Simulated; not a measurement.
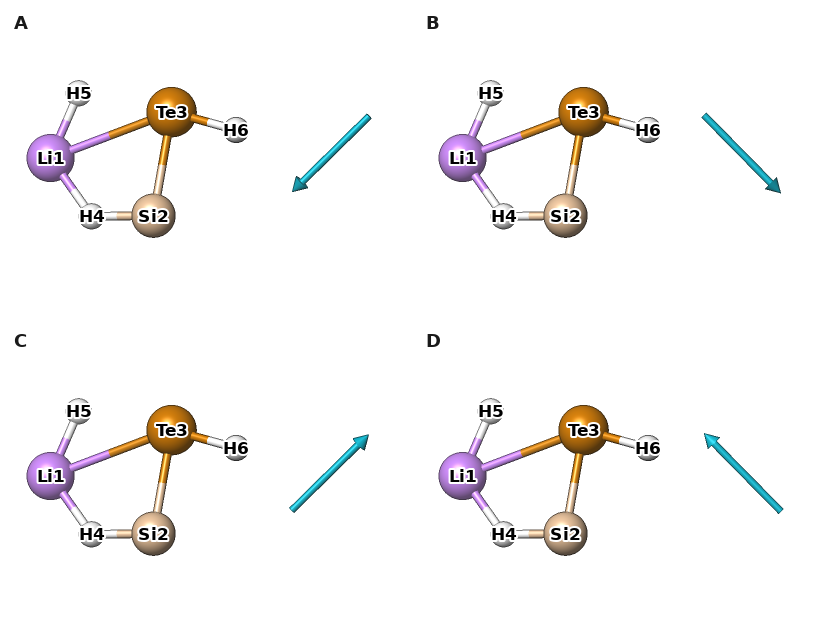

The same molecule four times, each with an arrow. The computed structure is the end point of a PBE0-D4/def2-TZVP optimisation. No frequency run is at hand to confirm it as a minimum. Properties computed with RKS PBE0-D4/def2-TZVP, core potentials on Te.

Question: Which arrow points along the dipole moment, from the negative to the positive end?

Answer: A. The dipole moment is 3.85 D; it points from the side of H6 to the side of Li1, H4 (the outermost atoms at the two ends).

The PBE0-D4/def2-TZVP run behind this (6 atoms in its input) took 22 s on 2 threads of Arm Neoverse V1. The host was shared, so the time is rough. The program was a development build.
